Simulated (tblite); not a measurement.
C₇H₁₀OSSi: geometry relaxation (part 1 of 4)

- system: C₇H₁₀OSSi
- method: GFN2-xTB geometry optimisation, gas phase (tblite 0.8.0)

It belongs to a series of runs on one base structure; here: constitutional isomer.

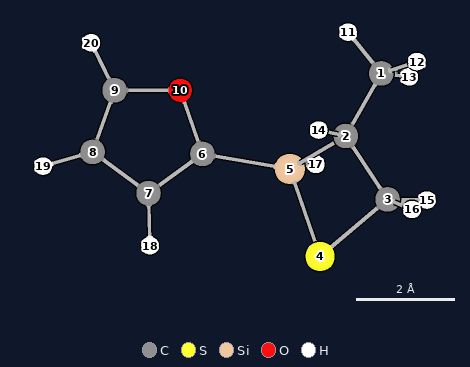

**Figure 1.** The input geometry (ball-and-stick view, seen on its broad side; atoms are numbered from 1 in the order of the input).

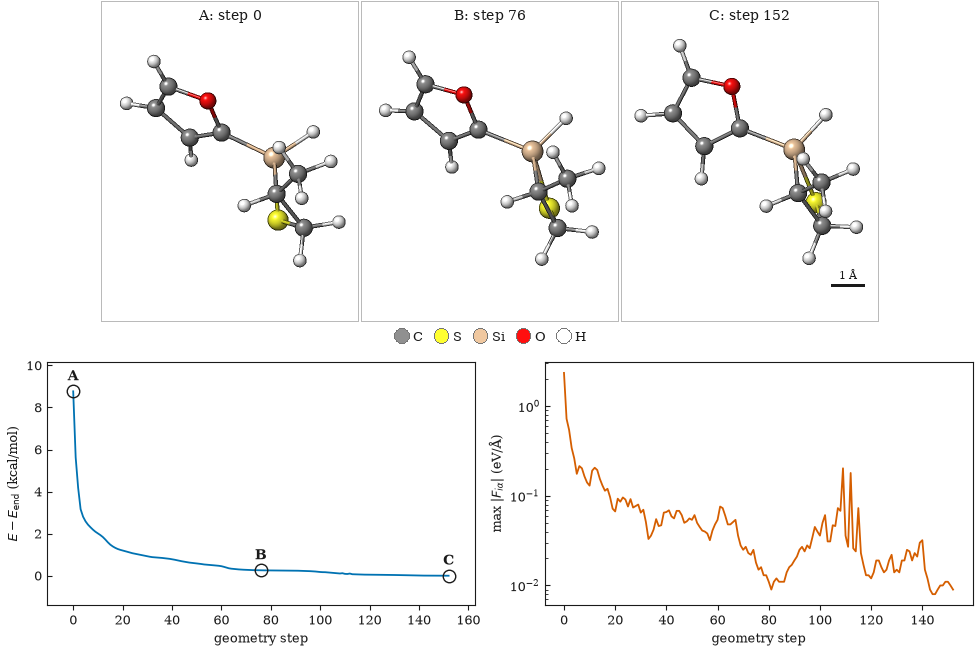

**Figure 2.** Frames of the relaxation (ball-and-stick view, seen at a tilt) above the curves, on which the letters mark them (steps are counted from 0).

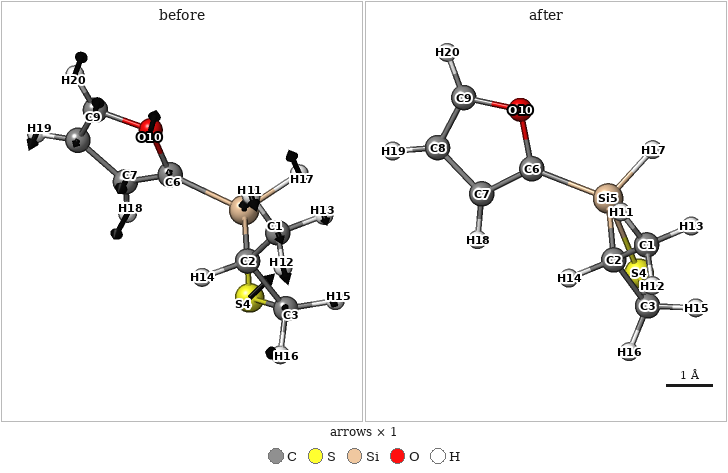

**Figure 3.** Before (left) and after (right) the relaxation, at one scale (ball-and-stick view, seen at a tilt). The black arrows give the displacements, at true length. H18 moves most after the best rigid fit: 1.13 Å. Largest moves by element: H 1.13 Å, S 0.79 Å, O 0.70 Å, C 0.58 Å, Si 0.31 Å. Distances before and after: C6–O10 1.384 → 1.355 Å, S4–Si5 2.129 → 2.156 Å, C9–O10 1.365 → 1.339 Å, Si5–C6 1.835 → 1.861 Å. Among the angles that change: C6–Si5–H17 117.9° → 111.5°, S4–C3–H15 113.8° → 108.1°, C2–C3–S4 97.0° → 102.4°. The energy falls by 8.77 kcal/mol in 152 geometry steps. The largest force component goes from 2.4 to 0.009 eV/Å. (Atoms are counted from 1 in the order of the input.)

The input and output of the run follow.

Input:
```
{"job": {"kind": "relax", "xc": "GFN2-xTB", "basis": "xTB"}, "charge": 0, "multiplicity": 1}
C     -2.122100     1.501200     0.618000
C     -1.490800     0.679200    -0.485600
C     -2.460200    -0.225200    -1.299900
S     -1.220300    -1.499400    -1.791500
Si    -0.514000    -0.851200     0.109200
C      1.311700    -0.665600     0.111900
C      2.357000    -1.205900    -0.638500
C      3.574400    -0.663900    -0.140300
C      3.223400     0.174200     0.877500
O      1.869100     0.188900     1.046900
H     -1.376700     2.003300     1.230800
H     -2.767200     2.280000     0.181800
H     -2.767900     0.902300     1.290300
H     -0.860300     1.315300    -1.119000
H     -3.316200    -0.631100    -0.733100
H     -2.906000     0.296700    -2.155600
H     -1.134000    -1.613500     1.214100
H      2.240900    -1.921200    -1.447600
H      4.570100    -0.867300    -0.488100
H      3.784000     0.813700     1.554700
```

The first line tells a small driver script what to run in tblite; the rest is the geometry in Å.

Launched with:
```bash
OMP_NUM_THREADS=1 python <driver script> task.json out
```

The program's output:
```
step      E/eV     max force
  0    -792.05492    2.367
  1    -792.19100    0.802
  2    -792.25382    0.646
  3    -792.29800    0.375
  4    -792.31346    0.334
  5    -792.32305    0.220
  6    -792.32993    0.226
  7    -792.33525    0.233
  8    -792.34020    0.204
  9    -792.34446    0.211
 10    -792.34799    0.201
 11    -792.35134    0.237
 12    -792.35536    0.243
 13    -792.36048    0.204
 14    -792.36611    0.169
 15    -792.37100    0.150
 16    -792.37468    0.141
 17    -792.37761    0.129
 18    -792.37999    0.107
 19    -792.38173    0.096
 20    -792.38308    0.083
 21    -792.38442    0.096
 22    -792.38593    0.105
 23    -792.38746    0.123
 24    -792.38878    0.106
 25    -792.38983    0.077
 26    -792.39080    0.095
 27    -792.39180    0.089
 28    -792.39279    0.086
 29    -792.39382    0.092
 30    -792.39494    0.075
 31    -792.39602    0.078
 32    -792.39683    0.060
 33    -792.39733    0.042
 34    -792.39767    0.037
 35    -792.39804    0.053
 36    -792.39850    0.066
 37    -792.39903    0.062
 38    -792.39964    0.054
 39    -792.40032    0.076
 40    -792.40113    0.078
 41    -792.40212    0.083
 42    -792.40323    0.078
 43    -792.40434    0.065
 44    -792.40536    0.080
 45    -792.40631    0.079
 46    -792.40722    0.064
 47    -792.40804    0.058
 48    -792.40871    0.053
 49    -792.40926    0.065
 50    -792.40983    0.063
 51    -792.41043    0.082
 52    -792.41112    0.054
 53    -792.41192    0.048
 54    -792.41232    0.047
 55    -792.41274    0.046
 56    -792.41324    0.046
 57    -792.41373    0.040
 58    -792.41419    0.042
 59    -792.41470    0.049
 60    -792.41551    0.068
 61    -792.41679    0.105
 62    -792.41840    0.112
 63    -792.41980    0.072
 64    -792.42065    0.062
 65    -792.42119    0.051
 66    -792.42172    0.054
 67    -792.42215    0.068
 68    -792.42253    0.039
 69    -792.42279    0.033
 70    -792.42306    0.030
 71    -792.42325    0.029
 72    -792.42351    0.024
 73    -792.42368    0.022
 74    -792.42381    0.027
 75    -792.42393    0.025
 76    -792.42403    0.020
 77    -792.42410    0.017
 78    -792.42415    0.014
 79    -792.42419    0.014
 80    -792.42422    0.012
 81    -792.42424    0.011
 82    -792.42427    0.012
 83    -792.42430    0.015
 84    -792.42433    0.014
 85    -792.42436    0.012
 86    -792.42439    0.017
 87    -792.42444    0.018
 88    -792.42452    0.022
 89    -792.42462    0.021
 90    -792.42473    0.023
 91    -792.42486    0.026
 92    -792.42501    0.032
 93    -792.42521    0.035
 94    -792.42542    0.030
 95    -792.42561    0.030
 96    -792.42578    0.029
 97    -792.42603    0.038
 98    -792.42644    0.053
 99    -792.42699    0.049
100    -792.42749    0.038
101    -792.42780    0.054
102    -792.42788    0.062
103    -792.42831    0.044
104    -792.42866    0.043
105    -792.42916    0.056
106    -792.42958    0.056
107    -792.43013    0.081
108    -792.43057    0.070
109    -792.42997    0.209
110    -792.43131    0.036
111    -792.43160    0.027
112    -792.43068    0.193
113    -792.43208    0.029
114    -792.43227    0.028
115    -792.43241    0.080
116    -792.43265    0.025
117    -792.43275    0.020
118    -792.43292    0.016
119    -792.43295    0.016
120    -792.43302    0.014
121    -792.43307    0.014
122    -792.43313    0.021
123    -792.43319    0.021
124    -792.43327    0.017
125    -792.43337    0.020
126    -792.43346    0.023
127    -792.43352    0.020
128    -792.43356    0.025
129    -792.43360    0.015
130    -792.43367    0.020
131    -792.43373    0.018
132    -792.43382    0.021
133    -792.43391    0.024
134    -792.43404    0.031
135    -792.43416    0.031
136    -792.43429    0.024
137    -792.43442    0.025
138    -792.43458    0.027
139    -792.43471    0.036
140    -792.43477    0.035
141    -792.43486    0.019
142    -792.43491    0.013
143    -792.43494    0.011
144    -792.43496    0.011
145    -792.43499    0.010
146    -792.43501    0.011
147    -792.43503    0.010
148    -792.43505    0.010
149    -792.43508    0.014
150    -792.43511    0.015
151    -792.43513    0.014
152    -792.43516    0.009
```

Trajectory as extended XYZ (Å, eV, eV/Å), 41 of the 153 frames kept, from step=0 to step=152:
```
20
Properties=species:S:1:pos:R:3:forces:R:3 step=0 energy=-792.05492
C    -2.1221    1.5012    0.6180   -0.9810   0.4910   0.0440
C    -1.4908    0.6792   -0.4856   -0.4180  -0.7240   1.0930
C    -2.4602   -0.2252   -1.2999    0.1630   1.0750  -0.3930
S    -1.2203   -1.4994   -1.7915   -0.8310  -0.4860  -0.3630
Si   -0.5140   -0.8512    0.1092    0.0240   0.0030   0.1280
C     1.3117   -0.6656    0.1119    2.3550   0.2040   0.1250
C     2.3570   -1.2059   -0.6385   -0.5670   0.1540   0.3600
C     3.5744   -0.6639   -0.1403   -0.5210   0.0120   0.0590
C     3.2234    0.1742    0.8775   -0.8950   0.1150   0.2200
O     1.8691    0.1889    1.0469    0.5090  -0.5530  -0.6000
H    -1.3767    2.0033    1.2308    0.0830  -0.1020  -0.0740
H    -2.7672    2.2800    0.1818    0.1300  -0.1310   0.1510
H    -2.7679    0.9023    1.2903    0.4400   0.1560  -0.4280
H    -0.8603    1.3153   -1.1190   -0.3990  -0.1780  -0.1060
H    -3.3162   -0.6311   -0.7331    0.7420  -0.0290   0.0200
H    -2.9060    0.2967   -2.1556    0.2740  -0.2420  -0.0950
H    -1.1340   -1.6135    1.2141    0.1780   0.1970  -0.1600
H     2.2409   -1.9212   -1.4476    0.0460   0.3650   0.3730
H     4.5701   -0.8673   -0.4881   -0.1500   0.0060   0.0130
H     3.7840    0.8137    1.5547   -0.1800  -0.3300  -0.3700
20
Properties=species:S:1:pos:R:3:forces:R:3 step=4 energy=-792.31346
C    -2.1523    1.5235    0.6243   -0.0160  -0.0560  -0.0180
C    -1.5070    0.6584   -0.4350    0.0170  -0.0230  -0.0930
C    -2.4460   -0.1786   -1.3084    0.0050  -0.0910  -0.0780
S    -1.2885   -1.5275   -1.8003   -0.1530  -0.0710   0.1890
Si   -0.4800   -0.8581    0.0997   -0.1840  -0.0940  -0.2620
C     1.3599   -0.6638    0.1216   -0.0830  -0.0790  -0.0200
C     2.3656   -1.2069   -0.6307   -0.0660   0.0410   0.0920
C     3.5647   -0.6609   -0.1360    0.0840  -0.0570  -0.0590
C     3.2056    0.1716    0.8762    0.0450   0.0860   0.1220
O     1.8809    0.1775    1.0422   -0.0490  -0.0140   0.0590
H    -1.3785    1.9963    1.2220   -0.0020   0.0890   0.0380
H    -2.7778    2.2924    0.1813   -0.0780   0.0680  -0.0060
H    -2.7567    0.9050    1.2772   -0.1680   0.0080   0.1290
H    -0.9062    1.2849   -1.1051   -0.0350   0.0180   0.0490
H    -3.2541   -0.6297   -0.7346    0.0230   0.0030   0.0750
H    -2.8866    0.2968   -2.1812    0.1730   0.1280  -0.0510
H    -1.1152   -1.5984    1.2031    0.1870   0.0720  -0.0550
H     2.2407   -1.9024   -1.4293   -0.0020  -0.0870  -0.1080
H     4.5513   -0.8641   -0.4839    0.1830  -0.0080  -0.0510
H     3.7749    0.7947    1.5326    0.1180   0.0650   0.0500
20
Properties=species:S:1:pos:R:3:forces:R:3 step=8 energy=-792.34020
C    -2.1642    1.5216    0.6276    0.0000  -0.0200  -0.0080
C    -1.5139    0.6542   -0.4354    0.0300   0.0480  -0.0150
C    -2.4473   -0.1789   -1.3167   -0.0220   0.0060   0.0490
S    -1.3272   -1.5586   -1.7866   -0.0560  -0.1190  -0.0700
Si   -0.4861   -0.8693    0.0680    0.1390   0.0850   0.0770
C     1.3573   -0.6720    0.1242    0.0570  -0.0050  -0.0230
C     2.3667   -1.2094   -0.6265    0.0870  -0.0330  -0.0560
C     3.5720   -0.6616   -0.1343    0.0510  -0.0160  -0.0080
C     3.2097    0.1721    0.8821    0.0270  -0.0320  -0.0010
O     1.8797    0.1704    1.0480    0.0520  -0.0150   0.0000
H    -1.3875    2.0046    1.2214   -0.0910  -0.0270  -0.0200
H    -2.7880    2.2976    0.1833   -0.0080  -0.0620   0.0070
H    -2.7777    0.9135    1.2901   -0.0230   0.0560  -0.0030
H    -0.9161    1.2880   -1.0984    0.0050   0.0610   0.0190
H    -3.2449   -0.6243   -0.7267   -0.1650   0.0970  -0.0710
H    -2.8552    0.3162   -2.1942    0.0100  -0.0070   0.0000
H    -1.0806   -1.5863    1.1958    0.0620  -0.0400   0.0690
H     2.2419   -1.9047   -1.4334    0.0310   0.0380   0.0520
H     4.5669   -0.8622   -0.4877   -0.1270   0.0460   0.0550
H     3.7893    0.7997    1.5351   -0.0610  -0.0600  -0.0530
20
Properties=species:S:1:pos:R:3:forces:R:3 step=11 energy=-792.35134
C    -2.1723    1.5166    0.6277    0.0060   0.0000  -0.0310
C    -1.5145    0.6553   -0.4385    0.0290  -0.0400   0.0320
C    -2.4521   -0.1798   -1.3165    0.0250   0.0130  -0.0070
S    -1.3529   -1.5885   -1.7829   -0.0280   0.1370   0.1910
Si   -0.4771   -0.8656    0.0600   -0.0020  -0.0300   0.0150
C     1.3667   -0.6768    0.1217   -0.0090   0.0060  -0.0250
C     2.3768   -1.2119   -0.6283    0.0020   0.0100  -0.0040
C     3.5771   -0.6633   -0.1326    0.0310  -0.0080  -0.0090
C     3.2145    0.1667    0.8843    0.0000  -0.0150   0.0020
O     1.8861    0.1628    1.0491   -0.0180   0.0120   0.0060
H    -1.4037    2.0069    1.2203    0.0180  -0.0040   0.0380
H    -2.7944    2.2906    0.1847   -0.0640   0.0110  -0.0810
H    -2.7929    0.9254    1.2968    0.0050  -0.0700  -0.0270
H    -0.9175    1.3020   -1.0945   -0.0770  -0.0230   0.0410
H    -3.2674   -0.6062   -0.7327   -0.0680   0.1230  -0.1020
H    -2.8363    0.3252   -2.1990   -0.0370  -0.0550  -0.0180
H    -1.0514   -1.5851    1.2010    0.0610  -0.0050   0.0220
H     2.2475   -1.9043   -1.4324    0.0470  -0.0380  -0.0460
H     4.5671   -0.8562   -0.4849    0.0860  -0.0070  -0.0160
H     3.7916    0.7970    1.5324   -0.0070  -0.0160   0.0160
20
Properties=species:S:1:pos:R:3:forces:R:3 step=15 energy=-792.37100
C    -2.1916    1.5111    0.6251   -0.0590   0.0400   0.0750
C    -1.5164    0.6506   -0.4304   -0.1310   0.0580   0.0300
C    -2.4611   -0.1695   -1.3164   -0.0930   0.0860  -0.0200
S    -1.4088   -1.6155   -1.7255    0.0300  -0.0680  -0.0180
Si   -0.4597   -0.8645    0.0583   -0.1130   0.0390   0.0900
C     1.3842   -0.6836    0.1084   -0.0110  -0.0040  -0.0450
C     2.3990   -1.2166   -0.6371   -0.0010  -0.0040  -0.0270
C     3.5967   -0.6691   -0.1320    0.0040   0.0030  -0.0110
C     3.2242    0.1519    0.8884    0.0280   0.0350  -0.0070
O     1.8958    0.1486    1.0474    0.0200  -0.0210  -0.0820
H    -1.4336    2.0091    1.2267   -0.0150   0.0280  -0.0080
H    -2.8212    2.2737    0.1635    0.0480  -0.0460  -0.0060
H    -2.8172    0.9258    1.2960    0.0240  -0.0980  -0.0560
H    -0.9402    1.3212   -1.0771    0.0500  -0.0650  -0.0300
H    -3.3323   -0.5322   -0.7732    0.0290   0.0030   0.0750
H    -2.8083    0.3266   -2.2184    0.0680   0.0320  -0.0980
H    -0.9760   -1.5851    1.2220   -0.0070  -0.0040   0.0800
H     2.2753   -1.9116   -1.4418    0.0470   0.0100  -0.0210
H     4.5913   -0.8466   -0.4827    0.0400  -0.0320   0.0020
H     3.7949    0.7866    1.5347    0.0420   0.0080   0.0770
20
Properties=species:S:1:pos:R:3:forces:R:3 step=19 energy=-792.38173
C    -2.2078    1.5113    0.6312    0.0130  -0.0410  -0.0510
C    -1.5319    0.6550   -0.4247    0.0720  -0.0320  -0.0400
C    -2.4766   -0.1546   -1.3210    0.0480  -0.0470  -0.0100
S    -1.4379   -1.6320   -1.6918   -0.0430   0.0370   0.0290
Si   -0.4664   -0.8559    0.0733    0.0440  -0.0150   0.0110
C     1.3897   -0.6870    0.0917   -0.0020   0.0310  -0.0150
C     2.4123   -1.2183   -0.6470    0.0000   0.0200  -0.0130
C     3.6096   -0.6714   -0.1342   -0.0100   0.0010  -0.0080
C     3.2342    0.1487    0.8869   -0.0190  -0.0040  -0.0230
O     1.9033    0.1421    1.0346   -0.0150   0.0490  -0.0030
H    -1.4530    2.0159    1.2312   -0.0520   0.0050   0.0140
H    -2.8330    2.2620    0.1515   -0.0580   0.0410   0.0640
H    -2.8279    0.9063    1.2879   -0.0160   0.0000   0.0140
H    -0.9451    1.3174   -1.0705    0.0420  -0.0120  -0.0040
H    -3.3627   -0.4906   -0.7843    0.0210  -0.0030  -0.0080
H    -2.7822    0.3316   -2.2453    0.0320   0.0070   0.0140
H    -0.9388   -1.5856    1.2513   -0.0280   0.0390   0.0580
H     2.3004   -1.9142   -1.4526    0.0300   0.0150  -0.0250
H     4.6081   -0.8484   -0.4801   -0.0320  -0.0330   0.0130
H     3.8007    0.7783    1.5474   -0.0260  -0.0570  -0.0160
```

The GFN2-xTB geometry optimisation behind this (20 atoms in its input) took 1.5 s (wall time) on one thread of Arm Neoverse V1, with a peak memory of 0.18 GiB. The host was shared with other jobs.
